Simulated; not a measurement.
Molecular dynamics of TiHClOF$_{2}$ (part 1 of 2)

System: TiHClOF$_{2}$.
Method: RKS PBE0/def2-SVP.

It belongs to a series of runs on one base structure; here: dynamics from the last frame of an earlier run. Figures and captions count atoms from 1; the log counts them from 0 in places.

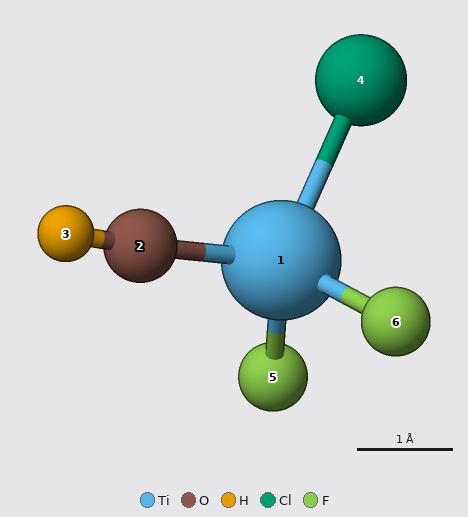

*The starting structure (ball-and-stick view, seen at a tilt; atoms are numbered from 1 in the order of the input). Sticks mark near contacts.*

**Input**
```yaml
crystal:
  periodic: [false, false, false]
  atoms:
    - { symbol: Ti, position_ang: [-0.093714, 0.082076, -0.089224] }
    - { symbol: O, position_ang: [-0.484685, 0.063824, 1.611928] }
    - { symbol: H, position_ang: [-0.649919, 0.038034, 2.530101] }
    - { symbol: Cl, position_ang: [2.018546, -0.21465, -0.527225] }
    - { symbol: F, position_ang: [-0.826104, 1.417308, -0.938327] }
    - { symbol: F, position_ang: [-0.844578, -1.212366, -0.859889] }
basis:
  gaussian: { orbitals: def2-SVP }
hamiltonian:
  xc: pbe0
md:
  timestep: 0.5
  n_steps: 100
  ensemble: nvt_nose_hoover
  temperature: 700.0
  initial_velocities: maxwell_boltzmann
  seed: 208616
  nose_hoover: { tau: 100.0, chain_length: 1 }
```

Run as:
```bash
dft run input.yaml --threads 2 --pin off --max-ram 3072MiB --backend cpu --events-out ev --progress --plain --runs-dir out
```

**The program's output**
```
Engine: dft, aarch64-unknown-linux-gnu
Functional definition: PBE0
  parameter a = 0.25
  parameter kappa = 0.804
  parameter beta = 0.06672455060314922
  exchange = (1 - a)*pbe_x(kappa = kappa, mu = beta*pi^2/3) + a*exact_x
  correlation = pbe_c(beta = beta)
1038 factors; integrals over basis functions are off by at most 6.1e-4 eV
mean field evaluation 1: about -43102.6903 eV, gradient 7.3e1 eV
mean field evaluation 2: about -42878.6814 eV, gradient 3.7e2 eV
mean field evaluation 4: about -43111.5000 eV, gradient 2.0e1 eV
mean field evaluation 8: about -43112.3328 eV, gradient 3.4e-2 eV
mean field evaluation 16: about -43112.3735 eV, gradient 5.2e-5 eV
mean field -43112.37351109 eV, -1584.3505039163 hartree, gradient 1.0e-5 eV, S^2 0.000000; 0 other end points of the search recorded, 0 dependent functions left out
the calculation of the forces begins
reference -43112.37359261 eV, -1584.3505069121 hartree; 33, 33 occupied and 63, 63 virtual orbitals, 1038 factors
md step     0: t =     0.00 fs  T =   700.0 K  F+E_penalty+E_count = -43112.37351109 eV  E_kin = 0.361928 eV  conserved = -43112.01158310 eV  (30 SCF iters)
these checks for a lower state are left out or cut short: starts, cluster_reference, orbital_swaps, neighbouring_geometries, increment
1038 factors; integrals over basis functions are off by at most 6.6e-4 eV
mean field -43112.37886149 eV, -1584.3507005397 hartree, gradient 8.7e-6 eV, S^2 0.000000; 0 other end points of the search recorded, 0 dependent functions left out
the calculation of the forces begins
reference -43112.37894297 eV, -1584.3507035342 hartree; 33, 33 occupied and 63, 63 virtual orbitals, 1038 factors
md step     1: t =     0.50 fs  T =   709.4 K  F+E_penalty+E_count = -43112.37886149 eV  E_kin = 0.366794 eV  conserved = -43112.01206736 eV  (35 SCF iters)
[... from here on the SCF iterations and repeated set-up lines of each step are left out, up to the last step ...]
md step     2: t =     1.00 fs  T =   708.8 K  F+E_penalty+E_count = -43112.37878367 eV  E_kin = 0.366460 eV  conserved = -43112.01232367 eV  (36 SCF iters)
md step     3: t =     1.50 fs  T =   690.2 K  F+E_penalty+E_count = -43112.36910011 eV  E_kin = 0.356856 eV  conserved = -43112.01224390 eV  (36 SCF iters)
md step     4: t =     2.00 fs  T =   655.3 K  F+E_penalty+E_count = -43112.35075745 eV  E_kin = 0.338828 eV  conserved = -43112.01192844 eV  (35 SCF iters)
md step     5: t =     2.50 fs  T =   612.9 K  F+E_penalty+E_count = -43112.32846080 eV  E_kin = 0.316904 eV  conserved = -43112.01155695 eV  (35 SCF iters)
md step     6: t =     3.00 fs  T =   573.8 K  F+E_penalty+E_count = -43112.30794096 eV  E_kin = 0.296661 eV  conserved = -43112.01128289 eV  (36 SCF iters)
md step     7: t =     3.50 fs  T =   546.0 K  F+E_penalty+E_count = -43112.29349694 eV  E_kin = 0.282309 eV  conserved = -43112.01119572 eV  (28 SCF iters)
md step     8: t =     4.00 fs  T =   532.3 K  F+E_penalty+E_count = -43112.28651256 eV  E_kin = 0.275210 eV  conserved = -43112.01131870 eV  (28 SCF iters)
md step     9: t =     4.50 fs  T =   528.9 K  F+E_penalty+E_count = -43112.28505965 eV  E_kin = 0.273475 eV  conserved = -43112.01161191 eV  (35 SCF iters)
md step    10: t =     5.00 fs  T =   527.3 K  F+E_penalty+E_count = -43112.28457958 eV  E_kin = 0.272655 eV  conserved = -43112.01196675 eV  (35 SCF iters)
md step    11: t =     5.50 fs  T =   517.4 K  F+E_penalty+E_count = -43112.27967481 eV  E_kin = 0.267521 eV  conserved = -43112.01221325 eV  (35 SCF iters)
md step    12: t =     6.00 fs  T =   492.6 K  F+E_penalty+E_count = -43112.26679477 eV  E_kin = 0.254698 eV  conserved = -43112.01217716 eV  (35 SCF iters)
md step    13: t =     6.50 fs  T =   454.7 K  F+E_penalty+E_count = -43112.24682730 eV  E_kin = 0.235123 eV  conserved = -43112.01180732 eV  (35 SCF iters)
md step    14: t =     7.00 fs  T =   414.9 K  F+E_penalty+E_count = -43112.22567957 eV  E_kin = 0.214517 eV  conserved = -43112.01129032 eV  (35 SCF iters)
md step    15: t =     7.50 fs  T =   387.7 K  F+E_penalty+E_count = -43112.21129690 eV  E_kin = 0.200468 eV  conserved = -43112.01098419 eV  (27 SCF iters)
md step    16: t =     8.00 fs  T =   381.7 K  F+E_penalty+E_count = -43112.20831443 eV  E_kin = 0.197375 eV  conserved = -43112.01112552 eV  (27 SCF iters)
md step    17: t =     8.50 fs  T =   393.1 K  F+E_penalty+E_count = -43112.21460441 eV  E_kin = 0.203228 eV  conserved = -43112.01159727 eV  (35 SCF iters)
md step    18: t =     9.00 fs  T =   408.5 K  F+E_penalty+E_count = -43112.22297572 eV  E_kin = 0.211191 eV  conserved = -43112.01204666 eV  (30 SCF iters)
md step    19: t =     9.50 fs  T =   414.8 K  F+E_penalty+E_count = -43112.22638124 eV  E_kin = 0.214488 eV  conserved = -43112.01220208 eV  (35 SCF iters)
md step    20: t =    10.00 fs  T =   407.0 K  F+E_penalty+E_count = -43112.22210722 eV  E_kin = 0.210431 eV  conserved = -43112.01203562 eV  (35 SCF iters)
md step    21: t =    10.50 fs  T =   389.0 K  F+E_penalty+E_count = -43112.21241239 eV  E_kin = 0.201131 eV  conserved = -43112.01169439 eV  (35 SCF iters)
md step    22: t =    11.00 fs  T =   370.4 K  F+E_penalty+E_count = -43112.20241894 eV  E_kin = 0.191527 eV  conserved = -43112.01136021 eV  (35 SCF iters)
md step    23: t =    11.50 fs  T =   361.0 K  F+E_penalty+E_count = -43112.19728658 eV  E_kin = 0.186645 eV  conserved = -43112.01116741 eV  (27 SCF iters)
md step    24: t =    12.00 fs  T =   366.4 K  F+E_penalty+E_count = -43112.20003350 eV  E_kin = 0.189441 eV  conserved = -43112.01118052 eV  (27 SCF iters)
md step    25: t =    12.50 fs  T =   386.3 K  F+E_penalty+E_count = -43112.21044980 eV  E_kin = 0.199709 eV  conserved = -43112.01139842 eV  (28 SCF iters)
md step    26: t =    13.00 fs  T =   414.1 K  F+E_penalty+E_count = -43112.22511148 eV  E_kin = 0.214091 eV  conserved = -43112.01175528 eV  (35 SCF iters)
md step    27: t =    13.50 fs  T =   439.4 K  F+E_penalty+E_count = -43112.23848251 eV  E_kin = 0.227187 eV  conserved = -43112.01211804 eV  (35 SCF iters)
md step    28: t =    14.00 fs  T =   452.0 K  F+E_penalty+E_count = -43112.24507620 eV  E_kin = 0.233688 eV  conserved = -43112.01230673 eV  (35 SCF iters)
md step    29: t =    14.50 fs  T =   446.9 K  F+E_penalty+E_count = -43112.24224726 eV  E_kin = 0.231090 eV  conserved = -43112.01217647 eV  (35 SCF iters)
md step    30: t =    15.00 fs  T =   428.7 K  F+E_penalty+E_count = -43112.23229230 eV  E_kin = 0.221664 eV  conserved = -43112.01174945 eV  (35 SCF iters)
md step    31: t =    15.50 fs  T =   409.7 K  F+E_penalty+E_count = -43112.22190495 eV  E_kin = 0.211843 eV  conserved = -43112.01128545 eV  (36 SCF iters)
md step    32: t =    16.00 fs  T =   403.0 K  F+E_penalty+E_count = -43112.21815678 eV  E_kin = 0.208352 eV  conserved = -43112.01113083 eV  (28 SCF iters)
md step    33: t =    16.50 fs  T =   412.7 K  F+E_penalty+E_count = -43112.22337217 eV  E_kin = 0.213395 eV  conserved = -43112.01141176 eV  (27 SCF iters)
md step    34: t =    17.00 fs  T =   431.2 K  F+E_penalty+E_count = -43112.23328610 eV  E_kin = 0.222928 eV  conserved = -43112.01190917 eV  (36 SCF iters)
md step    35: t =    17.50 fs  T =   444.1 K  F+E_penalty+E_count = -43112.24023599 eV  E_kin = 0.229638 eV  conserved = -43112.01227408 eV  (36 SCF iters)
md step    36: t =    18.00 fs  T =   440.7 K  F+E_penalty+E_count = -43112.23837414 eV  E_kin = 0.227867 eV  conserved = -43112.01231359 eV  (36 SCF iters)
md step    37: t =    18.50 fs  T =   418.9 K  F+E_penalty+E_count = -43112.22673063 eV  E_kin = 0.216599 eV  conserved = -43112.01206828 eV  (31 SCF iters)
md step    38: t =    19.00 fs  T =   385.2 K  F+E_penalty+E_count = -43112.20880683 eV  E_kin = 0.199167 eV  conserved = -43112.01170364 eV  (36 SCF iters)
md step    39: t =    19.50 fs  T =   349.9 K  F+E_penalty+E_count = -43112.19012628 eV  E_kin = 0.180923 eV  conserved = -43112.01138663 eV  (36 SCF iters)
md step    40: t =    20.00 fs  T =   322.4 K  F+E_penalty+E_count = -43112.17560569 eV  E_kin = 0.166677 eV  conserved = -43112.01122688 eV  (29 SCF iters)
md step    41: t =    20.50 fs  T =   307.3 K  F+E_penalty+E_count = -43112.16774938 eV  E_kin = 0.158890 eV  conserved = -43112.01126865 eV  (27 SCF iters)
md step    42: t =    21.00 fs  T =   303.5 K  F+E_penalty+E_count = -43112.16589562 eV  E_kin = 0.156921 eV  conserved = -43112.01149595 eV  (28 SCF iters)
md step    43: t =    21.50 fs  T =   304.2 K  F+E_penalty+E_count = -43112.16648414 eV  E_kin = 0.157291 eV  conserved = -43112.01183125 eV  (36 SCF iters)
md step    44: t =    22.00 fs  T =   299.7 K  F+E_penalty+E_count = -43112.16434888 eV  E_kin = 0.154972 eV  conserved = -43112.01213446 eV  (37 SCF iters)
md step    45: t =    22.50 fs  T =   281.6 K  F+E_penalty+E_count = -43112.15497578 eV  E_kin = 0.145622 eV  conserved = -43112.01223174 eV  (37 SCF iters)
md step    46: t =    23.00 fs  T =   247.9 K  F+E_penalty+E_count = -43112.13716955 eV  E_kin = 0.128153 eV  conserved = -43112.01200771 eV  (36 SCF iters)
md step    47: t =    23.50 fs  T =   205.5 K  F+E_penalty+E_count = -43112.11467253 eV  E_kin = 0.106232 eV  conserved = -43112.01153213 eV  (37 SCF iters)
md step    48: t =    24.00 fs  T =   168.2 K  F+E_penalty+E_count = -43112.09490204 eV  E_kin = 0.086985 eV  conserved = -43112.01109516 eV  (27 SCF iters)
md step    49: t =    24.50 fs  T =   148.5 K  F+E_penalty+E_count = -43112.08452308 eV  E_kin = 0.076763 eV  conserved = -43112.01101445 eV  (29 SCF iters)
md step    50: t =    25.00 fs  T =   148.4 K  F+E_penalty+E_count = -43112.08477051 eV  E_kin = 0.076754 eV  conserved = -43112.01134512 eV  (29 SCF iters)
md step    51: t =    25.50 fs  T =   159.0 K  F+E_penalty+E_count = -43112.09063177 eV  E_kin = 0.082214 eV  conserved = -43112.01182661 eV  (37 SCF iters)
md step    52: t =    26.00 fs  T =   166.4 K  F+E_penalty+E_count = -43112.09466035 eV  E_kin = 0.086028 eV  conserved = -43112.01212994 eV  (36 SCF iters)
md step    53: t =    26.50 fs  T =   161.3 K  F+E_penalty+E_count = -43112.09192571 eV  E_kin = 0.083405 eV  conserved = -43112.01211013 eV  (36 SCF iters)
md step    54: t =    27.00 fs  T =   143.6 K  F+E_penalty+E_count = -43112.08238384 eV  E_kin = 0.074224 eV  conserved = -43112.01183757 eV  (36 SCF iters)
md step    55: t =    27.50 fs  T =   120.4 K  F+E_penalty+E_count = -43112.06999644 eV  E_kin = 0.062273 eV  conserved = -43112.01148072 eV  (36 SCF iters)
md step    56: t =    28.00 fs  T =   102.2 K  F+E_penalty+E_count = -43112.06020427 eV  E_kin = 0.052836 eV  conserved = -43112.01119534 eV  (30 SCF iters)
md step    57: t =    28.50 fs  T =    97.2 K  F+E_penalty+E_count = -43112.05745333 eV  E_kin = 0.050267 eV  conserved = -43112.01107813 eV  (28 SCF iters)
md step    58: t =    29.00 fs  T =   109.1 K  F+E_penalty+E_count = -43112.06358840 eV  E_kin = 0.056385 eV  conserved = -43112.01116374 eV  (28 SCF iters)
md step    59: t =    29.50 fs  T =   135.2 K  F+E_penalty+E_count = -43112.07726276 eV  E_kin = 0.069879 eV  conserved = -43112.01142866 eV  (29 SCF iters)
md step    60: t =    30.00 fs  T =   167.7 K  F+E_penalty+E_count = -43112.09433950 eV  E_kin = 0.086705 eV  conserved = -43112.01178716 eV  (37 SCF iters)
md step    61: t =    30.50 fs  T =   196.3 K  F+E_penalty+E_count = -43112.10931284 eV  E_kin = 0.101507 eV  conserved = -43112.01209205 eV  (37 SCF iters)
md step    62: t =    31.00 fs  T =   212.6 K  F+E_penalty+E_count = -43112.11766541 eV  E_kin = 0.109935 eV  conserved = -43112.01216993 eV  (36 SCF iters)
md step    63: t =    31.50 fs  T =   215.0 K  F+E_penalty+E_count = -43112.11850765 eV  E_kin = 0.111189 eV  conserved = -43112.01192169 eV  (37 SCF iters)
md step    64: t =    32.00 fs  T =   211.3 K  F+E_penalty+E_count = -43112.11592542 eV  E_kin = 0.109246 eV  conserved = -43112.01144960 eV  (36 SCF iters)
md step    65: t =    32.50 fs  T =   214.9 K  F+E_penalty+E_count = -43112.11724460 eV  E_kin = 0.111121 eV  conserved = -43112.01106537 eV  (29 SCF iters)
md step    66: t =    33.00 fs  T =   236.7 K  F+E_penalty+E_count = -43112.12830557 eV  E_kin = 0.122364 eV  conserved = -43112.01106867 eV  (28 SCF iters)
md step    67: t =    33.50 fs  T =   276.4 K  F+E_penalty+E_count = -43112.14905862 eV  E_kin = 0.142934 eV  conserved = -43112.01146693 eV  (28 SCF iters)
md step    68: t =    34.00 fs  T =   323.1 K  F+E_penalty+E_count = -43112.17344432 eV  E_kin = 0.167075 eV  conserved = -43112.01196765 eV  (37 SCF iters)
md step    69: t =    34.50 fs  T =   362.3 K  F+E_penalty+E_count = -43112.19368257 eV  E_kin = 0.187327 eV  conserved = -43112.01225138 eV  (36 SCF iters)
md step    70: t =    35.00 fs  T =   385.1 K  F+E_penalty+E_count = -43112.20510682 eV  E_kin = 0.199128 eV  conserved = -43112.01220437 eV  (37 SCF iters)
md step    71: t =    35.50 fs  T =   392.1 K  F+E_penalty+E_count = -43112.20808715 eV  E_kin = 0.202740 eV  conserved = -43112.01191949 eV  (37 SCF iters)
md step    72: t =    36.00 fs  T =   391.0 K  F+E_penalty+E_count = -43112.20679476 eV  E_kin = 0.202150 eV  conserved = -43112.01157103 eV  (37 SCF iters)
md step    73: t =    36.50 fs  T =   391.7 K  F+E_penalty+E_count = -43112.20656215 eV  E_kin = 0.202536 eV  conserved = -43112.01131001 eV  (36 SCF iters)
md step    74: t =    37.00 fs  T =   402.1 K  F+E_penalty+E_count = -43112.21146340 eV  E_kin = 0.207888 eV  conserved = -43112.01122702 eV  (32 SCF iters)
md step    75: t =    37.50 fs  T =   424.5 K  F+E_penalty+E_count = -43112.22281409 eV  E_kin = 0.219504 eV  conserved = -43112.01134892 eV  (29 SCF iters)
md step    76: t =    38.00 fs  T =   455.5 K  F+E_penalty+E_count = -43112.23870560 eV  E_kin = 0.235519 eV  conserved = -43112.01164315 eV  (36 SCF iters)
md step    77: t =    38.50 fs  T =   486.3 K  F+E_penalty+E_count = -43112.25455689 eV  E_kin = 0.251451 eV  conserved = -43112.01201208 eV  (37 SCF iters)
md step    78: t =    39.00 fs  T =   506.4 K  F+E_penalty+E_count = -43112.26473079 eV  E_kin = 0.261821 eV  conserved = -43112.01229517 eV  (36 SCF iters)
md step    79: t =    39.50 fs  T =   508.0 K  F+E_penalty+E_count = -43112.26508804 eV  E_kin = 0.262651 eV  conserved = -43112.01231492 eV  (36 SCF iters)
md step    80: t =    40.00 fs  T =   491.3 K  F+E_penalty+E_count = -43112.25566157 eV  E_kin = 0.254036 eV  conserved = -43112.01199258 eV  (36 SCF iters)
md step    81: t =    40.50 fs  T =   466.2 K  F+E_penalty+E_count = -43112.24166754 eV  E_kin = 0.241032 eV  conserved = -43112.01147528 eV  (36 SCF iters)
md step    82: t =    41.00 fs  T =   447.3 K  F+E_penalty+E_count = -43112.23109805 eV  E_kin = 0.231282 eV  conserved = -43112.01110978 eV  (35 SCF iters)
md step    83: t =    41.50 fs  T =   445.0 K  F+E_penalty+E_count = -43112.22951341 eV  E_kin = 0.230082 eV  conserved = -43112.01117391 eV  (28 SCF iters)
md step    84: t =    42.00 fs  T =   457.5 K  F+E_penalty+E_count = -43112.23596826 eV  E_kin = 0.236559 eV  conserved = -43112.01160909 eV  (35 SCF iters)
md step    85: t =    42.50 fs  T =   472.8 K  F+E_penalty+E_count = -43112.24385331 eV  E_kin = 0.244451 eV  conserved = -43112.01207794 eV  (35 SCF iters)
md step    86: t =    43.00 fs  T =   477.2 K  F+E_penalty+E_count = -43112.24585529 eV  E_kin = 0.246746 eV  conserved = -43112.01227482 eV  (35 SCF iters)
md step    87: t =    43.50 fs  T =   464.5 K  F+E_penalty+E_count = -43112.23862643 eV  E_kin = 0.240151 eV  conserved = -43112.01213030 eV  (35 SCF iters)
md step    88: t =    44.00 fs  T =   437.9 K  F+E_penalty+E_count = -43112.22405787 eV  E_kin = 0.226413 eV  conserved = -43112.01177238 eV  (35 SCF iters)
md step    89: t =    44.50 fs  T =   407.5 K  F+E_penalty+E_count = -43112.20749365 eV  E_kin = 0.210681 eV  conserved = -43112.01138770 eV  (35 SCF iters)
md step    90: t =    45.00 fs  T =   384.4 K  F+E_penalty+E_count = -43112.19487096 eV  E_kin = 0.198745 eV  conserved = -43112.01112388 eV  (28 SCF iters)
md step    91: t =    45.50 fs  T =   376.5 K  F+E_penalty+E_count = -43112.19032915 eV  E_kin = 0.194676 eV  conserved = -43112.01106193 eV  (27 SCF iters)
md step    92: t =    46.00 fs  T =   385.8 K  F+E_penalty+E_count = -43112.19485435 eV  E_kin = 0.199463 eV  conserved = -43112.01121655 eV  (27 SCF iters)
md step    93: t =    46.50 fs  T =   407.6 K  F+E_penalty+E_count = -43112.20602251 eV  E_kin = 0.210747 eV  conserved = -43112.01153854 eV  (35 SCF iters)
md step    94: t =    47.00 fs  T =   432.6 K  F+E_penalty+E_count = -43112.21883765 eV  E_kin = 0.223662 eV  conserved = -43112.01190697 eV  (30 SCF iters)
md step    95: t =    47.50 fs  T =   450.3 K  F+E_penalty+E_count = -43112.22771080 eV  E_kin = 0.232798 eV  conserved = -43112.01214079 eV  (35 SCF iters)
md step    96: t =    48.00 fs  T =   454.5 K  F+E_penalty+E_count = -43112.22930465 eV  E_kin = 0.234979 eV  conserved = -43112.01206645 eV  (35 SCF iters)
md step    97: t =    48.50 fs  T =   448.1 K  F+E_penalty+E_count = -43112.22509627 eV  E_kin = 0.231696 eV  conserved = -43112.01165604 eV  (35 SCF iters)
md step    98: t =    49.00 fs  T =   443.3 K  F+E_penalty+E_count = -43112.22158505 eV  E_kin = 0.229217 eV  conserved = -43112.01113750 eV  (35 SCF iters)
md step    99: t =    49.50 fs  T =   454.7 K  F+E_penalty+E_count = -43112.22670907 eV  E_kin = 0.235110 eV  conserved = -43112.01089058 eV  (28 SCF iters)
these checks for a lower state are left out or cut short: starts, cluster_reference, orbital_swaps, neighbouring_geometries, increment
1038 factors; integrals over basis functions are off by at most 6.2e-4 eV
mean field -43112.24419910 eV, -1584.3457517884 hartree, gradient 2.1e-5 eV, S^2 0.000000; 0 other end points of the search recorded, 0 dependent functions left out
the calculation of the forces begins
reference -43112.24428158 eV, -1584.3457548195 hartree; 33, 33 occupied and 63, 63 virtual orbitals, 1038 factors
1038 factors; integrals over basis functions are off by at most 6.2e-4 eV
mean field -43112.24419910 eV, -1584.3457517884 hartree, gradient 2.1e-5 eV, S^2 0.000000; 1 other end points of the search recorded, 0 dependent functions left out
the calculation of the forces begins
reference -43112.24428158 eV, -1584.3457548195 hartree; 33, 33 occupied and 63, 63 virtual orbitals, 1038 factors
md step   100: t =    50.00 fs  T =   489.2 K  F+E_penalty+E_count = -43112.24419910 eV  E_kin = 0.252921 eV  conserved = -43112.01112186 eV  (31 SCF iters)
```

A run of the PBE0/def2-SVP dynamics calculation behind this (6 atoms in its input) took 8.4 min (wall time) on 2 threads of Arm Neoverse N1, with a peak memory of 0.22 GiB. The host was shared with other jobs. The program was a development build.
